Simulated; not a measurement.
**SrZn3: single-point calculation**

SrZn3 (P4/mmm, 4 atoms in the cell), computed with DFT PBE, scalar-relativistic, plane waves, PAW, no spin polarisation.

The structure was made by swapping elements on the sites of another compound; it need not be a known phase. It belongs to a series of runs on one base structure; here: Cu3Pd type (P4/mmm, No. 123). Figures and captions count atoms from 1; the log counts them from 0 in places.

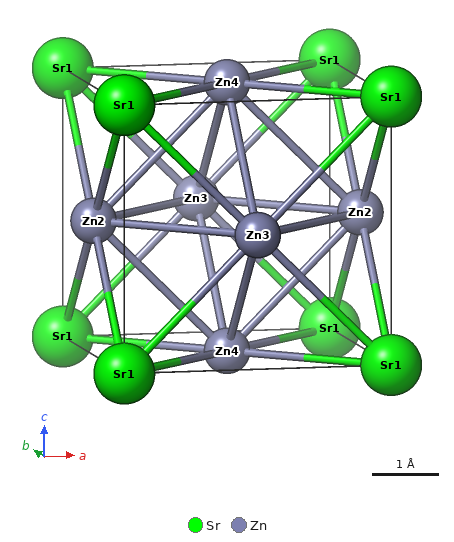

The structure (ball-and-stick view of the cell of the calculation, seen slightly off an axis; atoms are numbered from 1 in the order of the input). Near neighbours in the crystal (not all of them lie inside the picture): Sr has 12 Zn at 2.93 to 2.95 Å; Zn has 4 Sr at 2.93 to 2.95 Å and 8 Zn at 2.93 to 2.95 Å.

### Input
```yaml
crystal:
  lattice:
    - [4.1651364153, 0.0, 0.0]
    - [0.0, 4.1651364153, 0.0]
    - [0.0, 0.0, 4.1223246263]
  atoms:
    - { symbol: Sr, position: [0.0, 0.0, 0.0] }
    - { symbol: Zn, position: [0.0, 0.5, 0.5] }
    - { symbol: Zn, position: [0.5, 0.0, 0.5] }
    - { symbol: Zn, position: [0.5, 0.5, 0.0] }
basis:
  ecutwfc: 420
kpoints:
  mp_grid: { grid: [4, 4, 4] }
hamiltonian:
  xc: pbe
scf:
  occupations: { method: gaussian, width: 0.1 }
  lower_state_search: "off"
output:
  forces: true
  stress: true
  eigenvalues: true
```

Machine: 1 thread of Intel Xeon (Granite Rapids), 192 GiB of memory available, shared host.

Launch command:
```bash
dft run input.yaml --threads 1 --pin off --max-ram 2560MiB --backend cpu --events-out ev --progress --plain --runs-dir out
```

### What the program printed
```
Engine: dft, x86_64-unknown-linux-gnu
Pseudopotentials: kind: paw
Pseudopotential: Sr, paw, valence charge 10, recommended cutoff 420 eV (normal), Sr.paw
Pseudopotential: Zn, paw, valence charge 12, recommended cutoff 420 eV (normal), Zn.paw
Functional definition: PBE
  parameter kappa = 0.804
  parameter beta = 0.06672455060314922
  exchange = pbe_x(kappa = kappa, mu = beta*pi^2/3)
  correlation = pbe_c(beta = beta)
Crystal: 4 atoms, lattice volume = 71.516 Å³
Basis set: ecut = 420 eV, 1365 PW (Γ), exchange–correlation on 60×60×60 points (8 copies of the dense FFT grid, shifted against one another)
Bands: 28, of which v1, the nominal top of the filled ones, is band 23 counted from 1 (22 counted from 0)
Symmetry: 16 space group operations
Space group: P4/mmm (ITA 123), of the structure as read, at distance tolerance 4.2e-5 Å
k-points: 18 of 64
Non-local potential: Sr, projectors of the file, l = 0: 3, l = 1: 2, l = 2: 2
Non-local potential: Zn, projectors of the file, l = 0: 2, l = 1: 2, l = 2: 3, l = 3: 1
PAW form: soft (Blöchl's): semilocal exchange-correlation on the pseudo side does not see the compensation charge
PAW one-centre angular grid: Sr, 110 points (default); XC on 64 Gauss nodes
PAW one-centre angular grid: Zn, 590 points (default); XC on 64 Gauss nodes
Initial density: superposition of atomic densities (neutral atoms: chi_scale 0, normalization atom), corrected by the library's trained network
Initial wavefunctions: pseudopotential atomic-orbital guess
Functional: x = pbe(κ = 0.804, μ = 0.2195149727645171), c = pbe(β = 0.06672455060314922)
SCF iter   1: F=—  HF=-13500.280236 eV  |F-HF|=—  |Δ(HF+E_count)|=         —  Δρ=2.71e-3  dr2=5.00e-3  ethr=1.77e-3  ⟨swp⟩=7.7  Hψ=2724  notcnv=0
preconditioner: auto → Kerker (q_TF=auto, 2.535 Å⁻¹)  [metal: Δε(μ)=0.062 eV  Ē_g=10.789 eV  σ=0.100 eV  W_gap=0.33  n_scr=18 (ndim 8)  ℏωp=29.1 eV  f_vac=0.000  D(μ)=3.74/eV (n_scr^D=32)]
SCF iter   2: F=—  HF=-13500.280886 eV  |F-HF|=—  |Δ(HF+E_count)|=   6.50e-4  Δρ=1.59e-3  dr2=2.53e-3  ethr=1.09e-5  ⟨swp⟩=2.3  Hψ=1011  notcnv=0
SCF iter   3: F=—  HF=-13500.280852 eV  |F-HF|=—  |Δ(HF+E_count)|=   3.43e-5  Δρ=1.18e-3  dr2=9.49e-4  ethr=5.51e-6  ⟨swp⟩=2.0  Hψ=770  notcnv=0
SCF iter   4: F=—  HF=-13500.280738 eV  |F-HF|=—  |Δ(HF+E_count)|=   1.14e-4  Δρ=1.63e-4  dr2=1.93e-5  ethr=2.06e-6  ⟨swp⟩=2.0  Hψ=829  notcnv=0
SCF iter   5: F=—  HF=-13500.280741 eV  |F-HF|=—  |Δ(HF+E_count)|=   2.98e-6  Δρ=7.05e-5  dr2=4.62e-6  ethr=4.20e-8  ⟨swp⟩=1.9  Hψ=666  notcnv=0
SCF iter   6: F=—  HF=-13500.280741 eV  |F-HF|=—  |Δ(HF+E_count)|=   3.60e-7  Δρ=3.83e-5  dr2=7.52e-7  ethr=1.00e-8  ⟨swp⟩=2.0  Hψ=856  notcnv=0
SCF iter   7: F=—  HF=-13500.280741 eV  |F-HF|=—  |Δ(HF+E_count)|=   3.64e-7  Δρ=1.19e-5  dr2=1.19e-7  ethr=1.63e-9  ⟨swp⟩=2.0  Hψ=827  notcnv=0
SCF iter   8: F=-13500.280741 eV  HF=-13500.280741 eV  |F-HF|=4.15e-9  |Δ(HF+E_count)|=   2.60e-8  Δρ=2.97e-6  dr2=8.24e-9  ethr=2.17e-10  ⟨swp⟩=6.4  Hψ=2215  notcnv=0
SCF 1 converged in 8 iterations: F = -13500.280741 eV  dr2 = 8.24e-9
  greatest PAW one-centre occupation: 0.987 electrons in one spin orbital (limit 2), on the Sr atom at site 0 (counted from 0), in its partial waves of l = 0
SCF converged after 8 iterations
Free energy (F): -13500.280741 eV
Harris-Foulkes:  -13500.280741 eV  (|F-HF|=4.15e-9)
Internal energy: -13500.261864 eV  (E = F + TS)
E sigma→0 (E₀):  -13500.271302 eV
Entropy (-TS):   -0.018877 eV (-4.719 meV/atom)
Fermi energy:    11.263176 eV
--- Per-component energies (eV) ---
  E_band       = 98.512205
  E_kinetic    = 648.954182
  E_local      = -5364.985199  (includes V_loc(G=0)·N_el)
  E_nonlocal   = 2031.855312
  E_hartree    = 2158.619840
  E_xc         = -590.635444
  E_vxc        = -325.130713  (∫ρ·V_xc dr)
  E_paw        = -8165.365937  (= ΣΔE_a)
  E_vpaw       = -1209.417217  (= ΣTr[D̂ρ^β])
  E_aug_tail   = -0.001070  (compensation charges beyond the density's cutoff)
  E_ewald      = -4218.703547
  E_smearing   = -0.018877  (= −TS)
  E_closure    = -0.000000  (closes the sum)
  Σ components = -13500.280741   (vs F -13500.280741, Δ=0.00e0)
--- Forces (eV/Å), atoms counted from 1 ---
  atom   1  Sr     0.00000000     0.00000000     0.00000000
  atom   2  Zn     0.00000000    -0.00000000     0.00000000
  atom   3  Zn     0.00000000     0.00000000     0.00000000
  atom   4  Zn     0.00000000    -0.00000000     0.00000000
  max |Σ_I F_I| component: 3.37e-29 eV/Å
--- Stress (GPa, compression-positive) ---
       17.102389       0.000000       0.000000
        0.000000      17.102389       0.000000
        0.000000       0.000000      16.880096
  P = ⅓ Tr σ = 17.0283 GPa (170.283 kbar)
--- Band table (eV; the first three rows and the last of 18) ---
  k-point 0: bands = ["-23.2818", "-5.5112", "-5.5112", "-5.4998", "2.6485", "3.3729", "3.3738", "3.3866", "3.3866", "3.3903", "3.4448", "3.8354", "3.8354", "3.8541", "4.0932", "4.1066", "4.1719", "4.2800", "4.2917", "4.2917", "10.1818", "10.3047", "11.5947", "11.5947", "11.7275", "16.0816", "16.1468", "16.1468"]
  k-point 1: bands = ["-23.2754", "-5.6693", "-5.5071", "-5.5071", "3.1994", "3.4394", "3.4794", "3.4999", "3.4999", "3.5029", "3.6717", "3.8090", "3.8736", "3.8736", "4.0746", "4.0891", "4.1133", "4.1418", "4.1418", "4.2801", "8.0726", "10.5638", "11.4610", "11.4610", "13.3604", "14.5784", "15.1668", "15.1668"]
  k-point 2: bands = ["-23.2689", "-5.8285", "-5.5029", "-5.5029", "3.5059", "3.5301", "3.5957", "3.6871", "3.7465", "3.7522", "3.7522", "3.8172", "3.8172", "3.8576", "3.9521", "3.9521", "3.9791", "4.1077", "4.2803", "5.3434", "5.5324", "11.2215", "11.2215", "11.4466", "12.5606", "15.2386", "15.2386", "16.1594"]
  k-point 17: bands = ["-23.2502", "-5.6960", "-5.6848", "-5.6848", "3.3576", "3.3608", "3.3608", "3.4659", "3.6823", "3.6904", "3.6904", "3.9013", "3.9198", "3.9238", "3.9238", "3.9285", "4.2120", "4.2120", "4.2184", "8.1072", "8.1072", "8.1424", "8.5938", "10.9654", "10.9654", "11.0419", "17.3019", "17.6471"]
```

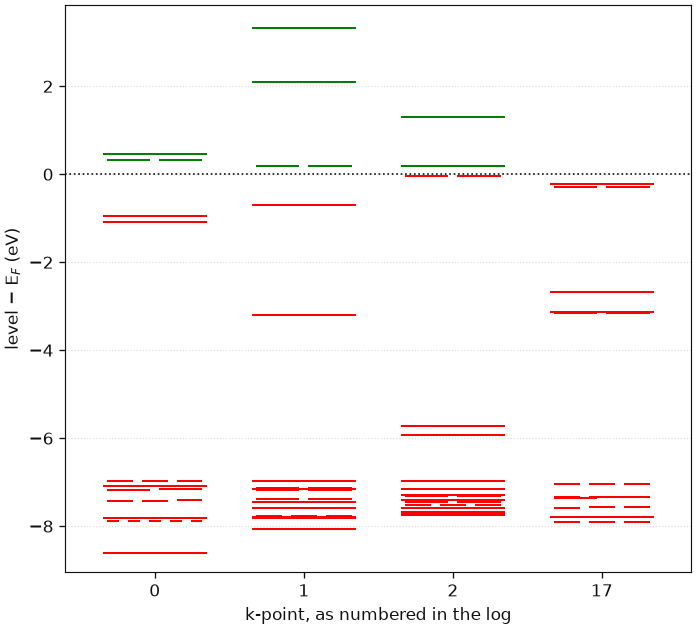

Kohn–Sham levels near the Fermi level (dotted) at the few k-points that the log prints; levels within 0.02 eV of each other stand side by side. The system is metallic on the full mesh.

### Summary

```tsv
quantity	value
outcome	converged
space group (tolerance 0.01 Å)	P4/mmm (123)
electrons treated	46
free energy	−13500.2807 eV
Fermi energy	11.263 eV
gap on the k-point mesh	none (metallic)
pressure	17.03 GPa
largest force (length of the vector)	under 0.001 eV/Å
wall time	1.6 s
peak memory	0.39 GiB
```

### Notes

The cell is under a pressure of 17.0 GPa at this level, so it is not at its equilibrium volume.
